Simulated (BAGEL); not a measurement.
**B2PH3ClF (SMILES BPB(F)Cl) at HF/STO-3G (density fitting with qzvpp-jkfit)**

Aim: the vertical singlet–triplet gap of B2PH3ClF at HF/STO-3G (density fitting with qzvpp-jkfit), from 2 runs. 

The calculation is run with BAGEL 1.2.2.

2 further runs of the same task are left out: 2 set aside as unsound or not needed.

### 1 The molecule

B2PH3ClF: 8 atoms, total charge 0, spin state singlet. SMILES: `BPB(F)Cl`. The shape is that of a PBE0-D4/def2-TZVP optimisation. This is one conformer, not always the lowest.

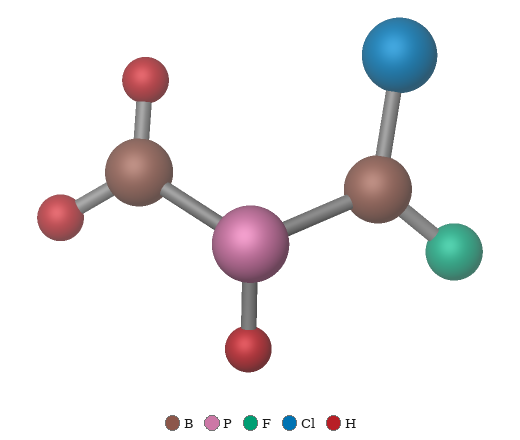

Viewed from a chosen angle; boron brown, phosphorus pink, fluorine teal, chlorine blue, hydrogen red.

### 2 A single-point energy at HF/STO-3G (density fitting with qzvpp-jkfit)

hf.json reads:

```json
{ "bagel": [

{
  "title": "molecule",
  "basis": "sto-3g",
  "df_basis": "qzvpp-jkfit",
  "angstrom": true,
  "geometry": [
    { "atom": "B", "xyz": [   -0.167000,    0.427500,    1.498200 ] },
    { "atom": "P", "xyz": [    0.147200,   -0.863800,    0.226400 ] },
    { "atom": "B", "xyz": [    0.347200,   -0.109500,   -1.490900 ] },
    { "atom": "F", "xyz": [   -0.202200,   -0.684800,   -2.541000 ] },
    { "atom": "Cl", "xyz": [    1.338400,    1.308800,   -1.735200 ] },
    { "atom": "H", "xyz": [   -0.876500,    0.176900,    2.422100 ] },
    { "atom": "H", "xyz": [    0.437700,    1.450300,    1.421900 ] },
    { "atom": "H", "xyz": [   -0.932700,   -1.762600,    0.142700 ] }
  ]
},
{
  "title": "hf"
},
{
  "title": "print",
  "file": "orbitals.molden",
  "orbitals": true
}

]}
```

On the command line:

```sh
$ BAGEL_NUM_THREADS=1 BAGEL hf.json > hf.out
```

What it wrote:

```text
* using 1 threads per process

  ===============================================================
  ===============================================================

  *** Geometry ***

  { "atom" : "B", "xyz" : [     -0.315584,      0.807858,      2.831188 ] },
  { "atom" : "P", "xyz" : [      0.278168,     -1.632345,      0.427834 ] },
  { "atom" : "B", "xyz" : [      0.656113,     -0.206925,     -2.817393 ] },
  { "atom" : "F", "xyz" : [     -0.382103,     -1.294084,     -4.801794 ] },
  { "atom" : "Cl", "xyz" : [      2.529209,      2.473274,     -3.279053 ] },
  { "atom" : "H", "xyz" : [     -1.656345,      0.334293,      4.577106 ] },
  { "atom" : "H", "xyz" : [      0.827133,      2.740670,      2.687002 ] },
  { "atom" : "H", "xyz" : [     -1.762548,     -3.330831,      0.269664 ] },

  Number of auxiliary basis functions:      537

  Since a DF basis is specified, we compute 2- and 3-index integrals:
    o Being stored without compression. Storage requirement is 0.006 GB

  Number of basis functions:       36
  Number of electrons      :       54

    * METHOD: MOLECULE                             0.21

  *** RHF ***

  === Nuclear Repulsion ===
   237.9291810386

      * DIIS with orbital gradients will be used.

  === RHF iteration (sto-3g) ===
      0       -940.02109372          0.01486197           0.03
      1       -940.12004825          0.00469686           0.03
      2       -940.12880974          0.00095206           0.03
      3       -940.12947322          0.00013855           0.03
      4       -940.12949252          0.00004668           0.03
      5       -940.12949488          0.00001148           0.03
      6       -940.12949502          0.00000318           0.03
      7       -940.12949503          0.00000106           0.03
      8       -940.12949503          0.00000034           0.03
      9       -940.12949503          0.00000013           0.03
     10       -940.12949503          0.00000004           0.03
     11       -940.12949503          0.00000001           0.03
     12       -940.12949503          0.00000000           0.03
    * SCF iteration converged.

    * Permanent dipole moment:
           (    0.579403,     0.607063,    -0.180261) a.u.

    * METHOD: HF                                   0.47

    * METHOD: PRINT                                0.00

  ===============================================================
```

Wall time 0.9 s (1 thread of Intel Xeon Platinum 8488C (Sapphire Rapids), shared host).

### 3 The triplet

hf.json: that of step 2 with these lines changed.

```diff
@@ -19,3 +19,4 @@
 {
-  "title": "hf"
+  "title": "uhf",
+  "nopen": 2
 },
```

On the command line:

```sh
$ BAGEL_NUM_THREADS=1 BAGEL hf.json > hf.out
```

What it wrote:

```text
* using 1 threads per process

  ===============================================================
  ===============================================================

  *** Geometry ***

  { "atom" : "B", "xyz" : [     -0.315584,      0.807858,      2.831188 ] },
  { "atom" : "P", "xyz" : [      0.278168,     -1.632345,      0.427834 ] },
  { "atom" : "B", "xyz" : [      0.656113,     -0.206925,     -2.817393 ] },
  { "atom" : "F", "xyz" : [     -0.382103,     -1.294084,     -4.801794 ] },
  { "atom" : "Cl", "xyz" : [      2.529209,      2.473274,     -3.279053 ] },
  { "atom" : "H", "xyz" : [     -1.656345,      0.334293,      4.577106 ] },
  { "atom" : "H", "xyz" : [      0.827133,      2.740670,      2.687002 ] },
  { "atom" : "H", "xyz" : [     -1.762548,     -3.330831,      0.269664 ] },

  Number of auxiliary basis functions:      537

  Since a DF basis is specified, we compute 2- and 3-index integrals:
    o Being stored without compression. Storage requirement is 0.006 GB

  Number of basis functions:       36
  Number of electrons      :       54

    * METHOD: MOLECULE                             0.21

  *** Open-shell HF ***

  === Nuclear Repulsion ===
   237.9291810386

      * DIIS with orbital gradients will be used.

  === UHF iteration (sto-3g) ===
      0       -939.81995071          0.03255920           0.06
      1       -939.95263881          0.01057363           0.06
      2       -939.96616087          0.00397210           0.06
      3       -939.96828553          0.00096461           0.06
      4       -939.96907769          0.00032740           0.06
      5       -939.96924160          0.00015524           0.06
      6       -939.96928581          0.00006857           0.06
      7       -939.96929206          0.00003684           0.06
      8       -939.96929370          0.00001606           0.06
      9       -939.96929404          0.00000705           0.06
     10       -939.96929411          0.00000303           0.06
     11       -939.96929413          0.00000120           0.06
     12       -939.96929413          0.00000050           0.06
     13       -939.96929413          0.00000014           0.06
     14       -939.96929413          0.00000006           0.06
     15       -939.96929413          0.00000003           0.06
     16       -939.96929413          0.00000001           0.06
     17       -939.96929413          0.00000001           0.06
    * SCF iteration converged.

    * S^2 (UHF) is 2.0166

    * Permanent dipole moment:
           (   -0.022776,     1.988928,     1.446480) a.u.

    * METHOD: UHF                                  1.13

    * METHOD: PRINT                                0.00

  ===============================================================
```

It took 1.6 s on 1 thread of Intel Xeon Platinum 8488C (Sapphire Rapids), shared host.

### 4 Summary of results

Level: HF/STO-3G (density fitting with qzvpp-jkfit).

| quantity | value |
| --- | --- |
| singlet: total energy | -940.12950 Eh |
| singlet: dipole moment | 2.18 D |
| singlet: HOMO energy | -7.45 eV |
| singlet: LUMO energy | 6.11 eV |
| singlet: HOMO–LUMO gap | 13.56 eV |
| triplet: total energy | -939.96929 Eh |
| triplet: dipole moment | 6.25 D |
| triplet: ⟨S²⟩ | 2.017 |
| vertical energy of the triplet above the singlet | 4.359 eV |

**Reading.** At this shape the triplet lies 4.36 eV (421 kJ/mol) above the singlet. In a minimal basis such a difference can be off by several eV, whatever the method.
